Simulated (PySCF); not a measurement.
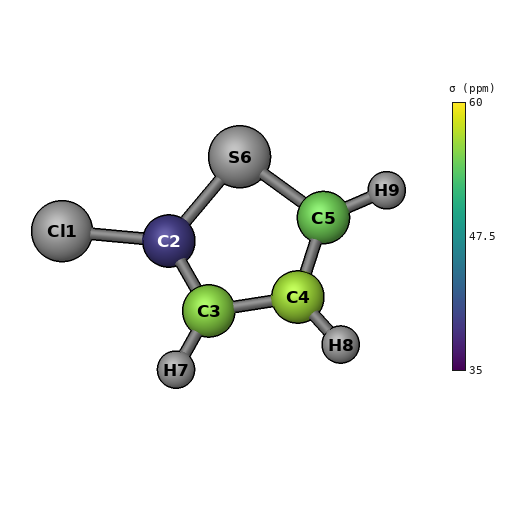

Atoms are coloured by their isotropic NMR shieldings (C only, the others grey). The geometry was computed by an optimisation with GFN2-xTB. No frequency run is at hand to confirm it as a minimum. Properties computed with GIAO PBE0/pcSseg-1 NMR shielding, non-relativistic, gas phase (PySCF 2.14.0).

Give the isotropic NMR shieldings of the C atoms atom by atom.

```csv
atom,σ (ppm)
C2,39.4
C3,55.6
C4,56.5
C5,54.5
```

Time and hardware: the PBE0/pcSseg-1 NMR shielding run behind this (9 atoms in its input) took 11 s of wall time on one thread (processor not recorded).
